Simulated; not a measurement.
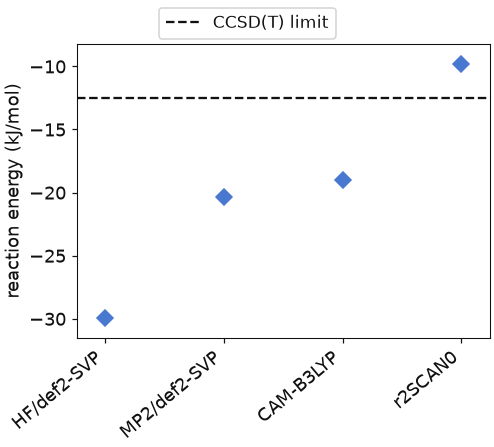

Electronic reaction energy of SiH₃S₂F (F[SiH2]SS) + SiNH₃F₂ (N[SiH](F)F) → Si₂NH₄F₃ (F[SiH2]N[SiH](F)F) + H₂S₂ (SS) (SMILES in brackets) at several levels (functionals in def2-TZVPP unless a basis is named), isolated molecules at PBE0-D4 triple-zeta geometries, minima by their frequencies, no zero-point or thermal terms. The line is frozen-core CCSD(T) at the basis limit (MP2 extrapolated from triple and quadruple zeta, plus CCSD(T) less MP2 in a smaller set). The distance of HF/def2-SVP and MP2/def2-SVP to the limit includes basis error.

> What range do the values span, the line included?

From −29.9 kJ/mol (HF/def2-SVP) to −9.8 kJ/mol (r2SCAN0).

> Which level comes closest to the line (CCSD(T) limit), and which misses most?

Closest r2SCAN0 (−9.8 kJ/mol), against −12.5 kJ/mol; farthest HF/def2-SVP (−29.9 kJ/mol).

Note: one conformer of each flexible molecule.
